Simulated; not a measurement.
Run report: CH3ClF3NW, geometry relaxation (part 2 of 2)

The same run, continued: CH3ClF3NW; RKS PBE-D4/def2-SVP. The geometry: force-field start.

Geometry of the input (Å):
```
C  0.5620  -1.8252  -0.0679
N  -0.4638  -0.8256  0.3431
W  -0.2608  1.1050  0.3727
F  -2.3184  0.5316  -0.3940
F  -0.7242  2.8060  -0.8410
F  -1.2029  2.9157  1.3264
Cl 2.0944  1.3379  -0.1963
H  1.3358  -1.3206  -0.7381
H  1.0669  -2.1928  0.8370
H  -0.0059  -2.5831  -0.6390
```

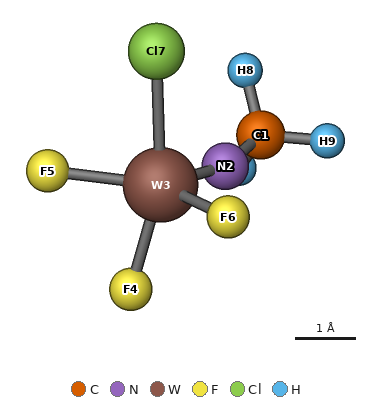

The geometry at step 9 of the log (ball-and-stick view, seen at a tilt; atoms are numbered from 1 in the order of the input).

Trajectory as extended XYZ, continued:
```
10
Properties=species:S:1:pos:R:3:forces:R:3 step=3 energy=-25052.89847
C     0.5438   -1.7607   -0.0568   -0.2800   1.1027   0.6289
N    -0.2320   -0.6022    0.4266    0.8826   0.7155   0.3274
W    -0.5332    1.1794    0.2328    1.6542  -0.4279  -0.1161
F    -2.1915    0.7249   -0.3819   -1.6452   0.3052  -1.1038
F    -0.6275    2.6333   -0.9708    0.3141  -0.3052  -1.1478
F    -1.0956    2.5607    1.4221    0.4265  -1.6450   1.3050
Cl    1.8527    1.3255   -0.1511   -1.0507   0.2185  -0.0069
H     1.3303   -1.3501   -0.7327    0.0270  -0.1752   0.0257
H     1.0551   -2.2107    0.8251   -0.1016  -0.1315  -0.1454
H    -0.0190   -2.5513   -0.6105   -0.2268   0.3430   0.2330
10
Properties=species:S:1:pos:R:3:forces:R:3 step=4 energy=-25053.64853
C     0.5448   -1.7262   -0.0298   -0.1162   0.6190   0.4662
N    -0.1866   -0.5635    0.4629    0.3210   0.0256  -0.0334
W    -0.5292    1.1700    0.1945    0.0027   0.4997   0.0397
F    -2.2355    0.7716   -0.4609   -0.2292   0.1775  -0.4741
F    -0.6006    2.5988   -1.0556    0.1427  -0.2803  -0.6477
F    -1.0452    2.4077    1.5360    0.5171  -1.4879   0.5006
Cl    1.7991    1.3607   -0.1715   -0.3803   0.2426  -0.0848
H     1.3347   -1.3546   -0.7238    0.0280  -0.0952   0.0510
H     1.0527   -2.2175    0.8294   -0.0709  -0.0796  -0.0531
H    -0.0511   -2.4980   -0.5783   -0.2151   0.3785   0.2356
10
Properties=species:S:1:pos:R:3:forces:R:3 step=5 energy=-25054.05407
C     0.5393   -1.6945   -0.0034    0.0019   0.1830   0.2243
N    -0.1718   -0.5325    0.4699    0.1830  -0.0434  -0.1059
W    -0.5335    1.1790    0.1643   -0.0092   0.3041   0.0530
F    -2.2342    0.7913   -0.5198   -0.2170   0.0706  -0.3544
F    -0.5951    2.5754   -1.1268    0.0478  -0.1397  -0.4457
F    -0.9858    2.2459    1.6272    0.3085  -0.8696   0.4405
Cl    1.7724    1.4084   -0.1951   -0.0724   0.2097  -0.0970
H     1.3372   -1.3582   -0.7074    0.0158  -0.0400   0.0718
H     1.0370   -2.2180    0.8419   -0.0832   0.0044   0.0304
H    -0.0822   -2.4479   -0.5480   -0.1752   0.3209   0.1831
10
Properties=species:S:1:pos:R:3:forces:R:3 step=6 energy=-25054.29371
C     0.5382   -1.6718    0.0184    0.0502  -0.1257   0.0219
N    -0.1556   -0.5047    0.4579    0.0524   0.2103  -0.1993
W    -0.5375    1.1935    0.1378   -0.1495   0.1752   0.2675
F    -2.2401    0.8082   -0.5759    0.0286   0.0540  -0.0949
F    -0.6000    2.5568   -1.1988    0.0216  -0.1428  -0.1956
F    -0.9273    2.0883    1.7260    0.2094  -0.5687   0.0006
Cl    1.7613    1.4641   -0.2211   -0.0308   0.1665  -0.0581
H     1.3500   -1.3720   -0.6876   -0.0071  -0.0243   0.0860
H     1.0108   -2.2147    0.8659   -0.0899   0.0588   0.0703
H    -0.1166   -2.3988   -0.5196   -0.0849   0.1967   0.1016
10
Properties=species:S:1:pos:R:3:forces:R:3 step=7 energy=-25054.44764
C     0.5378   -1.6711    0.0228    0.0598  -0.2076   0.0414
N    -0.1080   -0.4640    0.3837    0.0616  -0.1561  -0.1074
W    -0.5253    1.2103    0.1126   -0.1545   0.5116   0.0343
F    -2.2629    0.8383   -0.5349   -0.0299   0.0037   0.0907
F    -0.6353    2.4864   -1.3078    0.0193  -0.1110  -0.1319
F    -0.8407    1.9229    1.7977    0.0376  -0.1476   0.0299
Cl    1.7535    1.6251   -0.2231    0.0425   0.0904   0.0504
H     1.4221   -1.4328   -0.6141    0.0037  -0.0804   0.0383
H     0.8865   -2.2312    0.9201   -0.0629   0.0757  -0.0337
H    -0.1448   -2.3348   -0.5540    0.0227   0.0215  -0.0119
10
Properties=species:S:1:pos:R:3:forces:R:3 step=8 energy=-25054.54791
C     0.5393   -1.6852    0.0118    0.0792  -0.1214   0.1809
N    -0.0669   -0.4314    0.2906    0.2339  -0.0584  -0.3238
W    -0.5091    1.2396    0.0811   -0.3050   0.3214   0.0865
F    -2.3174    0.8788   -0.4149    0.2845   0.1756   0.3104
F    -0.6785    2.3853   -1.4574    0.1700  -0.4584   0.2460
F    -0.7517    1.8170    1.8446   -0.0431  -0.0484  -0.3810
Cl    1.7588    1.8103   -0.1569   -0.1877   0.0875   0.0832
H     1.5090   -1.5185   -0.5351   -0.3200  -0.1120   0.1766
H     0.7462   -2.2537    0.9616   -0.0876   0.2646  -0.3783
H    -0.1465   -2.2933   -0.6224    0.1758  -0.0505  -0.0006
10
Properties=species:S:1:pos:R:3:forces:R:3 step=9 energy=-25054.68992
C     0.5356   -1.7032   -0.0085    0.1966  -0.1313   0.2870
N    -0.0391   -0.4239    0.2194    0.2249   0.0993  -0.4352
W    -0.4968    1.2452    0.0690   -0.1824   0.3898  -0.2043
F    -2.3570    0.9548   -0.2730    0.4291   0.2107   0.3028
F    -0.6499    2.2474   -1.5676    0.0469  -0.6390   0.3796
F    -0.7224    1.7742    1.8504   -0.0591  -0.0029  -0.2424
Cl    1.7366    1.9898   -0.0838   -0.3107  -0.0547   0.2072
H     1.5458   -1.5819   -0.4997   -0.4720  -0.1107   0.2000
H     0.6677   -2.2583    0.9679   -0.0661   0.2912  -0.5221
H    -0.1375   -2.2951   -0.6712    0.1927  -0.0522   0.0274
10
Properties=species:S:1:pos:R:3:forces:R:3 step=10 energy=-25054.86239
C     0.5327   -1.7040   -0.0320    0.2294  -0.0841   0.2976
N    -0.0094   -0.4024    0.1461    0.0411   0.1152  -0.4456
W    -0.4839    1.2623    0.0557   -0.1586   0.0855  -0.4663
F    -2.3748    1.0337   -0.1369    0.4711   0.2070   0.2156
F    -0.6498    2.0835   -1.6732    0.1919  -0.5937   0.5777
F    -0.7150    1.7594    1.8442   -0.0439   0.0447   0.0079
Cl    1.7250    2.0819    0.0351   -0.3857   0.0492   0.0701
H     1.5586   -1.6256   -0.4908   -0.3975  -0.0565   0.1473
H     0.6239   -2.2372    0.9567   -0.0523   0.2391  -0.4204
H    -0.1241   -2.3028   -0.7021    0.1045  -0.0063   0.0160
10
Properties=species:S:1:pos:R:3:forces:R:3 step=11 energy=-25054.99935
C     0.5253   -1.7144   -0.0537    0.1157  -0.0548   0.1150
N    -0.0098   -0.4056    0.0646    0.1731  -0.0235  -0.1520
W    -0.4695    1.2572    0.0638   -0.3951   0.4732  -0.9162
F    -2.3774    1.1319   -0.0194    0.5318   0.1263  -0.0265
F    -0.5808    1.9139   -1.7329   -0.0249  -0.4855   0.6616
F    -0.7083    1.7446    1.8533    0.0643  -0.0122   0.3011
Cl    1.6658    2.2278    0.0985   -0.2760  -0.0841   0.1077
H     1.5541   -1.6586   -0.4857   -0.1495  -0.0219   0.0535
H     0.5891   -2.2151    0.9423   -0.0457   0.0921  -0.1516
H    -0.1055   -2.3327   -0.7277    0.0062  -0.0096   0.0074
10
Properties=species:S:1:pos:R:3:forces:R:3 step=12 energy=-25055.06331
C     0.5187   -1.6970   -0.0612    0.0039  -0.1014  -0.0333
N     0.0109   -0.3812    0.0213   -0.0284   0.1920  -0.0183
W    -0.4683    1.2742    0.0551    0.1637  -0.1906  -0.2031
F    -2.3580    1.2390    0.0000   -0.0159   0.0780  -0.0135
F    -0.5497    1.7250   -1.7910   -0.0378  -0.0190   0.3753
F    -0.6544    1.6098    1.9070   -0.0287   0.0552  -0.1191
Cl    1.5984    2.3383    0.1414   -0.0839   0.0539  -0.0057
H     1.5458   -1.6691   -0.4842    0.0328  -0.0509   0.0049
H     0.5583   -2.1730    0.9422   -0.0116   0.0052   0.0002
H    -0.1186   -2.3171   -0.7278    0.0059  -0.0224   0.0125
10
Properties=species:S:1:pos:R:3:forces:R:3 step=13 energy=-25055.07703
C     0.5219   -1.7197   -0.0662    0.0058  -0.0086   0.0145
N     0.0677   -0.3775    0.0023   -0.0346  -0.0116  -0.0064
W    -0.4489    1.2687    0.0530    0.0546   0.0514   0.0049
F    -2.3395    1.2423   -0.0101    0.0018  -0.0414  -0.0073
F    -0.5514    1.7520   -1.7691   -0.0057  -0.0099  -0.0021
F    -0.6719    1.6161    1.8956    0.0101  -0.0357  -0.0060
Cl    1.5577    2.4321    0.1598   -0.0047   0.0018  -0.0013
H     1.5399   -1.7572   -0.5120   -0.0101   0.0108   0.0067
H     0.5645   -2.1752    0.9466   -0.0039   0.0221   0.0080
H    -0.1571   -2.3326   -0.6971   -0.0133   0.0210  -0.0110
10
Properties=species:S:1:pos:R:3:forces:R:3 step=14 energy=-25055.07848
C     0.5188   -1.7188   -0.0645   -0.0085   0.0302  -0.0058
N     0.0714   -0.3737   -0.0095    0.0144  -0.0089  -0.0068
W    -0.4431    1.2719    0.0492    0.0046  -0.0218  -0.0038
F    -2.3334    1.2259   -0.0077   -0.0044  -0.0062  -0.0010
F    -0.5558    1.7582   -1.7718   -0.0028   0.0053  -0.0021
F    -0.6602    1.5947    1.8964   -0.0016  -0.0019   0.0079
Cl    1.5561    2.4459    0.1576    0.0101   0.0088  -0.0024
H     1.5406   -1.7640   -0.5003   -0.0058   0.0011   0.0065
H     0.5483   -2.1633    0.9533   -0.0046  -0.0052   0.0031
H    -0.1595   -2.3279   -0.6999   -0.0014  -0.0014   0.0044
10
Properties=species:S:1:pos:R:3:forces:R:3 step=15 energy=-25055.07878
C     0.5179   -1.7184   -0.0642   -0.0056  -0.0047   0.0025
N     0.0806   -0.3709   -0.0179   -0.0017   0.0120  -0.0012
W    -0.4400    1.2723    0.0471    0.0009  -0.0015  -0.0010
F    -2.3305    1.2155   -0.0034    0.0022  -0.0025   0.0002
F    -0.5624    1.7657   -1.7715   -0.0014   0.0001   0.0008
F    -0.6534    1.5867    1.8964   -0.0005  -0.0004   0.0005
Cl    1.5541    2.4563    0.1532    0.0020   0.0025  -0.0010
H     1.5442   -1.7738   -0.4873    0.0021   0.0001   0.0010
H     0.5311   -2.1602    0.9553    0.0011  -0.0036   0.0015
H    -0.1584   -2.3243   -0.7046    0.0009  -0.0021  -0.0033
```

Summary:

- outcome: converged
- total energy: −25055.0788 eV
- mean-field energy: −25054.8114 eV
- dispersion energy: −0.2675 eV
- SCF solution under orbital rotations: stable
- largest force (length of the vector) at the end: 0.012 eV/Å
- dipole moment: 3.67 D
- hardware: 4 threads of Arm Neoverse V1, 23 GiB of memory available, shared host
- wall time: 40 s (CPU time 2.5 min)
- peak memory: 0.21 GiB
